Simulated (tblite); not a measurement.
## Geometry relaxation of C8H11NSi (part 1 of 4)

C8H11NSi, SMILES c1cc(C2C[SiH2]C2)ccn1, computed with GFN2-xTB geometry optimisation, gas phase (tblite 0.8.0).

It belongs to a series of runs on one base structure; here: H on C replaced by 4-pyridyl.

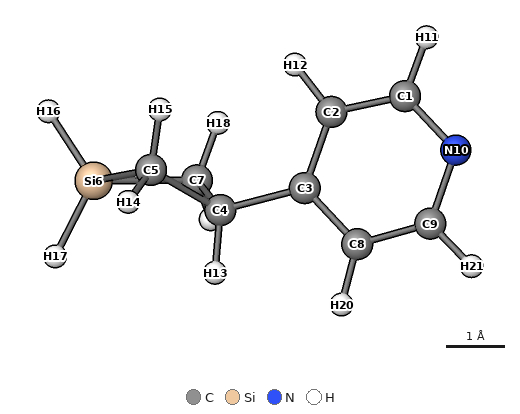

**Figure 1.** The input geometry (ball-and-stick view, seen at a tilt; atoms are numbered from 1 in the order of the input).

## The input
```
{"job": {"kind": "relax", "xc": "GFN2-xTB", "basis": "xTB"}, "charge": 0, "multiplicity": 1}
C     -2.692000     0.198300     1.305600
C     -1.358800     0.397300     1.016700
C     -0.725800    -0.335500    -0.002500
C      0.810500    -0.149900    -0.386500
C      1.299500     1.303100    -0.710200
Si     3.017100     0.807800    -0.116300
C      1.853200    -0.367800     0.785800
C     -1.557500    -1.224500    -0.695800
C     -2.897200    -1.361300    -0.352200
N     -3.494400    -0.661800     0.641800
H     -3.192100     0.754200     2.100600
H     -0.789500     1.104500     1.615000
H      1.036000    -0.837000    -1.209200
H      1.239000     1.577300    -1.776400
H      0.853600     2.108000    -0.108400
H      3.695000     1.809600     0.763000
H      3.851500     0.149600    -1.149800
H      1.543000     0.006700     1.766900
H      2.213700    -1.392900     0.907300
H     -1.158800    -1.826700    -1.506400
H     -3.555000    -2.042200    -0.879100
```

The first line tells a small driver script what to run in tblite; the rest is the geometry in Å.

Machine: 1 CPU thread, shared host.

Launched with:
```bash
OMP_NUM_THREADS=1 python <driver script> task.json out
```

## Output
```
step      E/eV     max force
  0    -743.79129    2.386
  1    -743.95579    0.847
  2    -744.01462    0.765
  3    -744.07425    0.594
  4    -744.10193    0.383
  5    -744.12517    0.511
  6    -744.14967    0.553
  7    -744.17674    0.457
  8    -744.19430    0.301
  9    -744.20317    0.215
 10    -744.20782    0.173
 11    -744.21134    0.210
 12    -744.21396    0.128
 13    -744.21566    0.089
 14    -744.21708    0.103
 15    -744.21852    0.116
 16    -744.21971    0.086
 17    -744.22061    0.077
 18    -744.22147    0.101
 19    -744.22255    0.115
 20    -744.22389    0.099
 21    -744.22544    0.096
 22    -744.22702    0.117
 23    -744.22841    0.096
 24    -744.22955    0.095
 25    -744.23071    0.104
 26    -744.23232    0.116
 27    -744.23472    0.157
 28    -744.23775    0.201
 29    -744.24060    0.170
 30    -744.24291    0.160
 31    -744.24528    0.142
 32    -744.24891    0.200
 33    -744.25385    0.263
 34    -744.25817    0.194
 35    -744.26079    0.080
 36    -744.26202    0.083
 37    -744.26326    0.143
 38    -744.26534    0.179
 39    -744.26798    0.132
 40    -744.27017    0.133
 41    -744.27168    0.099
 42    -744.27305    0.136
 43    -744.27490    0.116
 44    -744.27615    0.082
 45    -744.27705    0.058
 46    -744.27758    0.068
 47    -744.27821    0.092
 48    -744.27910    0.086
 49    -744.28034    0.079
 50    -744.28132    0.082
 51    -744.28207    0.059
 52    -744.28257    0.063
 53    -744.28305    0.051
 54    -744.28344    0.057
 55    -744.28382    0.046
 56    -744.28419    0.043
 57    -744.28461    0.052
 58    -744.28500    0.049
 59    -744.28545    0.058
 60    -744.28599    0.067
 61    -744.28676    0.052
 62    -744.28753    0.069
 63    -744.28817    0.078
 64    -744.28870    0.074
 65    -744.28931    0.059
 66    -744.28987    0.051
 67    -744.29029    0.056
 68    -744.29057    0.046
 69    -744.29076    0.028
 70    -744.29088    0.023
 71    -744.29100    0.025
 72    -744.29107    0.025
 73    -744.29125    0.031
 74    -744.29147    0.040
 75    -744.29176    0.051
 76    -744.29207    0.061
 77    -744.29235    0.062
 78    -744.29243    0.051
 79    -744.29274    0.029
 80    -744.29287    0.024
 81    -744.29298    0.015
 82    -744.29303    0.015
 83    -744.29306    0.008
```

## Trajectory as extended XYZ (Å, eV, eV/Å), 39 of the 84 frames kept, from step=0 to step=83
```
21
Properties=species:S:1:pos:R:3:forces:R:3 step=0 energy=-743.79129
C    -2.6920    0.1983    1.3056   -1.0620  -0.6880  -0.4890
C    -1.3588    0.3973    1.0167    0.8540  -0.0820  -0.1310
C    -0.7258   -0.3355   -0.0025    0.9990   0.3650  -0.2920
C     0.8105   -0.1499   -0.3865   -1.6060   0.4220   1.7140
C     1.2995    1.3031   -0.7102   -0.3100  -0.1510  -1.0320
Si    3.0171    0.8078   -0.1163    1.0340   0.7090   0.4990
C     1.8532   -0.3678    0.7858   -0.2540  -0.7530  -0.4380
C    -1.5575   -1.2245   -0.6958    0.3000   0.0320   0.0200
C    -2.8972   -1.3613   -0.3522   -0.4470   0.8650   1.0560
N    -3.4944   -0.6618    0.6418    1.7140   0.0390  -0.5340
H    -3.1921    0.7542    2.1006    0.1920  -0.1400  -0.2110
H    -0.7895    1.1045    1.6150   -0.0890  -0.0990  -0.1530
H     1.0360   -0.8370   -1.2092   -0.0830   0.2390   0.1750
H     1.2390    1.5773   -1.7764   -0.3850  -0.0420   0.4180
H     0.8536    2.1080   -0.1084   -0.1030  -0.5600  -0.2520
H     3.6950    1.8096    0.7630   -0.0560  -0.3900  -0.4350
H     3.8515    0.1496   -1.1498   -0.1450   0.2420   0.3070
H     1.5430    0.0067    1.7669   -0.2330  -0.1470  -0.4050
H     2.2137   -1.3929    0.9073   -0.3970   0.0200   0.0640
H    -1.1588   -1.8267   -1.5064   -0.0380   0.0840   0.1020
H    -3.5550   -2.0422   -0.8791    0.1160   0.0360   0.0180
21
Properties=species:S:1:pos:R:3:forces:R:3 step=2 energy=-744.01462
C    -2.6982    0.1894    1.2946    0.4150   0.1650  -0.0050
C    -1.3464    0.3911    1.0133    0.1930  -0.0070   0.0340
C    -0.7051   -0.3258   -0.0081   -0.2340   0.0760   0.1140
C     0.7736   -0.1417   -0.3485    0.0740   0.0040  -0.0450
C     1.2929    1.2950   -0.7288   -0.0040  -0.3040   0.1620
Si    3.0381    0.8246   -0.1035   -0.2600  -0.0350   0.0540
C     1.8450   -0.3818    0.7739   -0.1180   0.0500  -0.1150
C    -1.5508   -1.2207   -0.6917    0.3470   0.1110  -0.0010
C    -2.8945   -1.3475   -0.3399    0.3580  -0.0440  -0.2080
N    -3.4635   -0.6598    0.6340    0.0080   0.0070  -0.0010
H    -3.1871    0.7491    2.0935    0.1390  -0.1470  -0.2060
H    -0.7908    1.1032    1.6117   -0.0170  -0.0340  -0.0710
H     1.0302   -0.8248   -1.1969   -0.3130   0.4310   0.5490
H     1.2253    1.5766   -1.7706   -0.4070  -0.0460  -0.1710
H     0.8506    2.0905   -0.1173   -0.0980  -0.3360  -0.2010
H     3.6957    1.8003    0.7518    0.2110   0.0350  -0.0460
H     3.8478    0.1575   -1.1401   -0.0250   0.2000   0.2250
H     1.5363    0.0011    1.7532   -0.1470  -0.1490  -0.2890
H     2.2013   -1.3966    0.9089   -0.3350  -0.2380  -0.0160
H    -1.1599   -1.8246   -1.5038   -0.0150   0.0740   0.0880
H    -3.5495   -2.0381   -0.8757    0.2290   0.1870   0.1480
21
Properties=species:S:1:pos:R:3:forces:R:3 step=4 energy=-744.10193
C    -2.6757    0.1928    1.2867   -0.1170  -0.0150   0.0840
C    -1.3332    0.3885    1.0158    0.1330   0.1910   0.0940
C    -0.7033   -0.3163   -0.0052   -0.0240  -0.0120   0.1260
C     0.7592   -0.1351   -0.3302    0.3090   0.0850  -0.2070
C     1.2882    1.2745   -0.7335   -0.0560   0.1050  -0.0600
Si    3.0319    0.8302   -0.0937   -0.3440  -0.1670  -0.0290
C     1.8347   -0.3894    0.7618    0.0530  -0.0740   0.1360
C    -1.5313   -1.2129   -0.6892    0.1450  -0.0170  -0.1280
C    -2.8688   -1.3414   -0.3451   -0.0230   0.0360   0.0690
N    -3.4445   -0.6571    0.6298    0.1060   0.0050  -0.0880
H    -3.1759    0.7385    2.0783    0.0870   0.0290  -0.0010
H    -0.7899    1.1027    1.6073    0.1750   0.1380   0.0920
H     1.0079   -0.7953   -1.1604   -0.1420  -0.1930  -0.1470
H     1.1918    1.5712   -1.7757   -0.2770  -0.2060  -0.0300
H     0.8415    2.0616   -0.1330   -0.1790   0.0070   0.0540
H     3.7102    1.7985    0.7437    0.1900   0.1130   0.0500
H     3.8449    0.1743   -1.1209    0.0700   0.1010   0.0860
H     1.5224   -0.0105    1.7300   -0.1670  -0.0150   0.0940
H     2.1720   -1.4127    0.9079   -0.2970  -0.1290  -0.1000
H    -1.1590   -1.8198   -1.4989    0.1830   0.0020  -0.0680
H    -3.5320   -2.0252   -0.8657    0.1740   0.0180  -0.0260
21
Properties=species:S:1:pos:R:3:forces:R:3 step=7 energy=-744.17674
C    -2.6558    0.1968    1.2877    0.0710   0.0810   0.0410
C    -1.3116    0.4078    1.0302    0.0240  -0.0150  -0.0400
C    -0.6913   -0.3061    0.0098    0.1750   0.0360  -0.0940
C     0.7686   -0.1266   -0.3330   -0.2920  -0.2630   0.0320
C     1.2718    1.2722   -0.7459   -0.1160   0.0500   0.0380
Si    2.9991    0.8268   -0.0805    0.3630   0.2530   0.1150
C     1.8240   -0.4062    0.7673   -0.1840   0.0100  -0.0210
C    -1.4992   -1.2040   -0.6961   -0.0070   0.0550   0.1190
C    -2.8348   -1.3327   -0.3481    0.0410  -0.0260  -0.0610
N    -3.4154   -0.6506    0.6196    0.0510   0.0600   0.0800
H    -3.1578    0.7375    2.0713   -0.0730   0.1430   0.1860
H    -0.7616    1.1243    1.6183    0.0670   0.0420   0.0400
H     0.9702   -0.8016   -1.1560    0.1090  -0.2500  -0.3050
H     1.1193    1.5363   -1.7881   -0.0420  -0.0660  -0.0430
H     0.8041    2.0385   -0.1391   -0.1510   0.1610   0.0580
H     3.7437    1.8032    0.7349   -0.1540  -0.1610  -0.1260
H     3.8524    0.2049   -1.0904    0.0480  -0.0010  -0.0110
H     1.4837   -0.0252    1.7248   -0.0820  -0.0620   0.1530
H     2.1012   -1.4493    0.8930   -0.0720  -0.0130  -0.0200
H    -1.1269   -1.8143   -1.5055    0.2030   0.0910   0.0130
H    -3.4925   -2.0147   -0.8644    0.0210  -0.1250  -0.1540
21
Properties=species:S:1:pos:R:3:forces:R:3 step=9 energy=-744.20317
C    -2.6459    0.2037    1.2927    0.0710   0.0740   0.0030
C    -1.2999    0.4176    1.0348    0.0220  -0.0130  -0.0020
C    -0.6820   -0.3010    0.0135   -0.0540  -0.0160  -0.0840
C     0.7661   -0.1369   -0.3402   -0.0790  -0.0830  -0.0240
C     1.2589    1.2745   -0.7473   -0.0660  -0.1200   0.0680
Si    2.9970    0.8337   -0.0720   -0.0040   0.0160  -0.0210
C     1.8114   -0.4116    0.7705   -0.0950   0.0360  -0.0840
C    -1.4858   -1.1994   -0.6955   -0.0340   0.0120   0.0770
C    -2.8216   -1.3302   -0.3507    0.0030  -0.0170  -0.0340
N    -3.4013   -0.6458    0.6185    0.0720   0.0520   0.0820
H    -3.1536    0.7456    2.0789    0.0060   0.0420   0.0470
H    -0.7453    1.1358    1.6254   -0.0220  -0.0660  -0.0520
H     0.9607   -0.8199   -1.1725    0.1080   0.0110  -0.0130
H     1.0876    1.5170   -1.7948    0.0610   0.0190   0.0710
H     0.7793    2.0397   -0.1375   -0.0600  -0.0020  -0.0720
H     3.7507    1.7996    0.7275   -0.0960  -0.0260   0.0070
H     3.8593    0.2170   -1.0792    0.0180  -0.0130  -0.0140
H     1.4627   -0.0348    1.7328   -0.0360  -0.1160  -0.0310
H     2.0676   -1.4639    0.8851    0.0230   0.0960   0.0270
H    -1.1009   -1.8059   -1.5068    0.1180   0.1430   0.1090
H    -3.4741   -2.0177   -0.8732    0.0420  -0.0290  -0.0620
21
Properties=species:S:1:pos:R:3:forces:R:3 step=11 energy=-744.21134
C    -2.6409    0.2100    1.2952   -0.0240  -0.0200  -0.0170
C    -1.2960    0.4183    1.0342    0.0130   0.0450   0.0300
C    -0.6830   -0.2999    0.0108   -0.0620  -0.0350  -0.0030
C     0.7612   -0.1446   -0.3442    0.0590   0.0510  -0.0460
C     1.2522    1.2695   -0.7437   -0.0120  -0.0310  -0.0090
Si    2.9967    0.8358   -0.0720   -0.1720  -0.1030  -0.0610
C     1.8036   -0.4106    0.7671    0.0210  -0.0160  -0.0060
C    -1.4861   -1.1989   -0.6919   -0.0080   0.0080  -0.0040
C    -2.8211   -1.3298   -0.3512   -0.0280   0.0020   0.0320
N    -3.3950   -0.6432    0.6218   -0.0030   0.0250   0.0330
H    -3.1525    0.7504    2.0841    0.0700  -0.0050  -0.0330
H    -0.7425    1.1348    1.6244    0.0320  -0.0220  -0.0280
H     0.9667   -0.8251   -1.1792    0.0390   0.0550   0.0610
H     1.0864    1.5141   -1.7916    0.0530   0.0140   0.0470
H     0.7704    2.0411   -0.1408   -0.0410  -0.0790  -0.0650
H     3.7452    1.7973    0.7268   -0.0410   0.0460   0.0650
H     3.8619    0.2180   -1.0785   -0.0060   0.0010   0.0070
H     1.4564   -0.0434    1.7340   -0.0530  -0.0650  -0.0630
H     2.0635   -1.4606    0.8849    0.0460   0.0350   0.0070
H    -1.0876   -1.7956   -1.5008    0.0790   0.0560   0.0360
H    -3.4684   -2.0209   -0.8794    0.0380   0.0360   0.0180
21
Properties=species:S:1:pos:R:3:forces:R:3 step=13 energy=-744.21566
C    -2.6369    0.2135    1.2959   -0.0330  -0.0470  -0.0140
C    -1.2928    0.4202    1.0347   -0.0040   0.0310   0.0100
C    -0.6848   -0.2992    0.0103    0.0270  -0.0090   0.0200
C     0.7589   -0.1465   -0.3470    0.0230   0.0270   0.0110
C     1.2469    1.2648   -0.7431    0.0190   0.0460  -0.0440
Si    2.9887    0.8333   -0.0737   -0.0160  -0.0070   0.0120
C     1.7990   -0.4119    0.7644    0.0270  -0.0380   0.0250
C    -1.4862   -1.1978   -0.6900    0.0200   0.0280  -0.0110
C    -2.8202   -1.3286   -0.3495   -0.0050  -0.0030   0.0200
N    -3.3909   -0.6409    0.6244   -0.0540   0.0050   0.0080
H    -3.1472    0.7530    2.0850    0.0520   0.0100  -0.0140
H    -0.7376    1.1341    1.6228    0.0610   0.0250   0.0070
H     0.9714   -0.8248   -1.1794    0.0020   0.0060   0.0070
H     1.0863    1.5125   -1.7883    0.0340   0.0130  -0.0560
H     0.7612    2.0361   -0.1468   -0.0550  -0.0390   0.0010
H     3.7393    1.7973    0.7287   -0.0870  -0.0080   0.0190
H     3.8629    0.2198   -1.0764   -0.0290   0.0030   0.0130
H     1.4478   -0.0528    1.7305   -0.0620  -0.0050  -0.0080
H     2.0618   -1.4586    0.8849    0.0630  -0.0500  -0.0150
H    -1.0743   -1.7862   -1.4955    0.0320  -0.0180  -0.0270
H    -3.4621   -2.0203   -0.8819   -0.0140   0.0300   0.0370
21
Properties=species:S:1:pos:R:3:forces:R:3 step=15 energy=-744.21852
C    -2.6351    0.2135    1.2958    0.0200   0.0040   0.0020
C    -1.2906    0.4235    1.0355    0.0050  -0.0150  -0.0090
C    -0.6838   -0.2985    0.0122    0.0460   0.0130  -0.0100
C     0.7595   -0.1463   -0.3484   -0.0150  -0.0340   0.0260
C     1.2444    1.2644   -0.7458    0.0100   0.0220  -0.0170
Si    2.9816    0.8312   -0.0736    0.0830   0.0590   0.0550
C     1.7974   -0.4156    0.7642   -0.0050  -0.0140   0.0090
C    -1.4848   -1.1955   -0.6898    0.0290   0.0210   0.0160
C    -2.8187   -1.3274   -0.3469    0.0260  -0.0090  -0.0320
N    -3.3914   -0.6396    0.6258    0.0140   0.0060   0.0040
H    -3.1397    0.7555    2.0846    0.0000   0.0270   0.0260
H    -0.7297    1.1356    1.6223    0.0100   0.0080   0.0010
H     0.9739   -0.8241   -1.1787   -0.0150  -0.0260  -0.0340
H     1.0875    1.5119   -1.7907    0.0240   0.0090  -0.0790
H     0.7502    2.0297   -0.1509   -0.0430   0.0140   0.0170
H     3.7293    1.7970    0.7314   -0.0920  -0.0180   0.0090
H     3.8615    0.2217   -1.0735   -0.0330  -0.0030   0.0070
H     1.4369   -0.0599    1.7275   -0.0310   0.0020   0.0210
H     2.0640   -1.4615    0.8834    0.0460  -0.0450  -0.0230
H    -1.0628   -1.7808   -1.4936   -0.0330  -0.0210  -0.0120
H    -3.4585   -2.0178   -0.8809   -0.0450   0.0000   0.0210
21
Properties=species:S:1:pos:R:3:forces:R:3 step=17 energy=-744.22061
C    -2.6335    0.2137    1.2964    0.0400   0.0360   0.0120
C    -1.2888    0.4251    1.0356    0.0280  -0.0220  -0.0040
C    -0.6813   -0.2976    0.0130    0.0060   0.0040  -0.0240
C     0.7608   -0.1477   -0.3494    0.0110  -0.0240  -0.0180
C     1.2437    1.2656   -0.7486   -0.0050  -0.0210   0.0040
Si    2.9796    0.8316   -0.0713    0.0010   0.0190   0.0280
C     1.7971   -0.4188    0.7650   -0.0020   0.0060  -0.0080
C    -1.4832   -1.1934   -0.6893    0.0160  -0.0100   0.0070
C    -2.8175   -1.3266   -0.3460    0.0170   0.0040  -0.0290
N    -3.3915   -0.6389    0.6269    0.0760   0.0150   0.0020
H    -3.1340    0.7591    2.0858   -0.0160   0.0110   0.0170
H    -0.7239    1.1365    1.6215   -0.0320  -0.0100  -0.0080
H     0.9758   -0.8251   -1.1805   -0.0280  -0.0220  -0.0230
H     1.0926    1.5127   -1.7965    0.0150  -0.0120  -0.0030
H     0.7402    2.0261   -0.1533   -0.0020   0.0090  -0.0220
H     3.7151    1.7969    0.7358   -0.0270   0.0440   0.0570
H     3.8580    0.2220   -1.0718   -0.0230  -0.0010   0.0080
H     1.4277   -0.0651    1.7266    0.0100  -0.0230   0.0060
H     2.0711   -1.4649    0.8810    0.0060   0.0110  -0.0210
H    -1.0571   -1.7781   -1.4926   -0.0660  -0.0140   0.0040
H    -3.4598   -2.0161   -0.8787   -0.0250  -0.0010   0.0150
```

Timing: the GFN2-xTB geometry optimisation behind this (21 atoms in its input) took 1.3 s of wall time on one thread of Arm Neoverse N1, with a peak memory of 0.18 GiB. The machine was shared with other jobs, which can slow a run.
